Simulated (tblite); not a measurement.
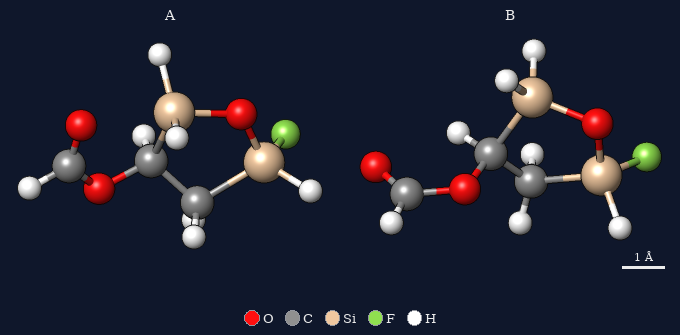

Two geometries of C3H7FO3Si2, drawn at one scale. One is the start of a relaxation, the other its converged end. A ball-and-stick model, seen at a tilt.

Level of theory: GFN2-xTB geometry optimisation, gas phase in tblite. 

### Which of the two is the end point?

Structure A is the relaxed one. The energy falls by 28.2 kcal/mol in 198 geometry steps. The largest move after the best rigid fit is that of an O atom, 1.94 Å. By element the largest moves are O 1.94 Å, H 1.58 Å, F 0.85 Å, C 0.69 Å, Si 0.61 Å. Among the contacts that change: O–Si 4.175 → 2.301 Å, C–Si 3.814 → 2.855 Å, C–O 1.402 → 1.289 Å, O–Si 1.691 → 1.608 Å. Bond angles that change, for instance: Si–O–Si 105.1° → 120.5°, O–Si–H 114.3° → 100.9°, H–Si–H 110.6° → 122.8°. Groups turn about C–O by about 100°, C–C by about 70°, C–Si by about 50°. Cost: 1.8 s on 1 thread of Arm Neoverse V1, on a shared host.
